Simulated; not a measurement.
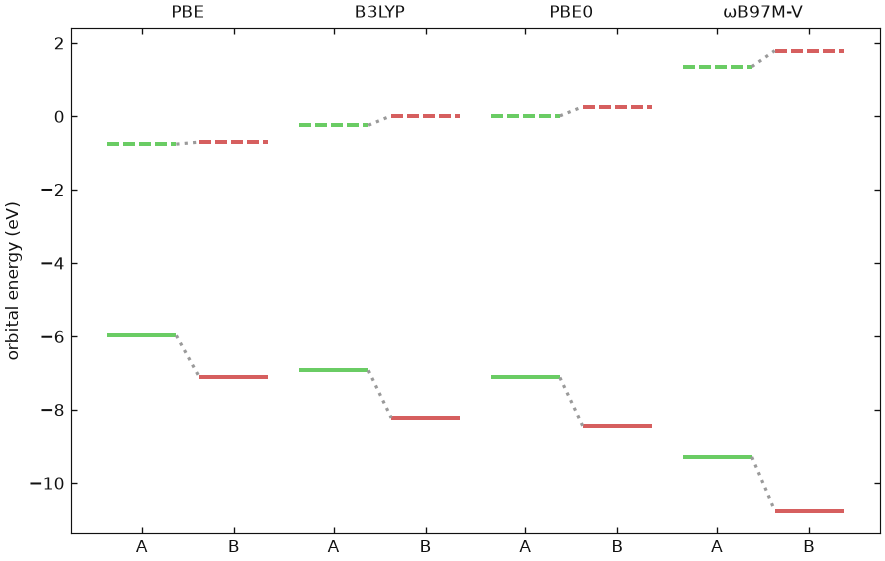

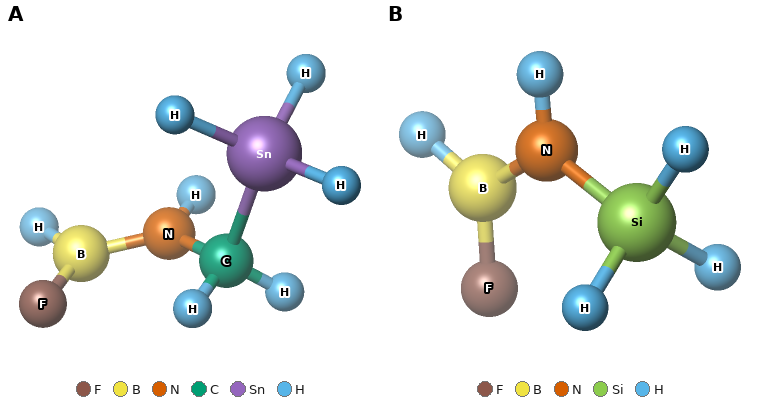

One change: A, CH₇BFNSn (SMILES FBN[CH2][SnH3]), becomes B, BSiNH₅F (SMILES FBN[SiH3]). CH₅Sn (bound through C) on N is replaced by SiH₃. HOMO (solid) and LUMO (dashed) computed in def2-TZVPP at PBE0-D4/def2-TZVP geometries, both minima by their frequencies, gas phase. Empty levels above zero depend strongly on the basis.

What does the change do to HOMO and LUMO?

PBE: the HOMO falls by 1.14 eV, the LUMO rises by 0.06 eV, and the separation goes from 5.21 to 6.40 eV. B3LYP: the HOMO falls by 1.30 eV, the LUMO rises by 0.26 eV, and the separation goes from 6.68 to 8.24 eV. PBE0: the HOMO falls by 1.33 eV, the LUMO rises by 0.25 eV, and the separation goes from 7.13 to 8.71 eV. ωB97M-V: the HOMO falls by 1.46 eV, the LUMO rises by 0.44 eV, and the separation goes from 10.64 to 12.54 eV.

Do the functionals agree on the effect?

They agree on the direction for both levels; the HOMO shift lies between −1.46 and −1.14 eV and the LUMO shift between 0.06 and 0.44 eV, while the separations themselves differ by up to 6.1 eV between functionals.

Caveats: core potentials past krypton; spin-orbit coupling is left out, and with Sn it can shift these values; one conformer of each flexible molecule.
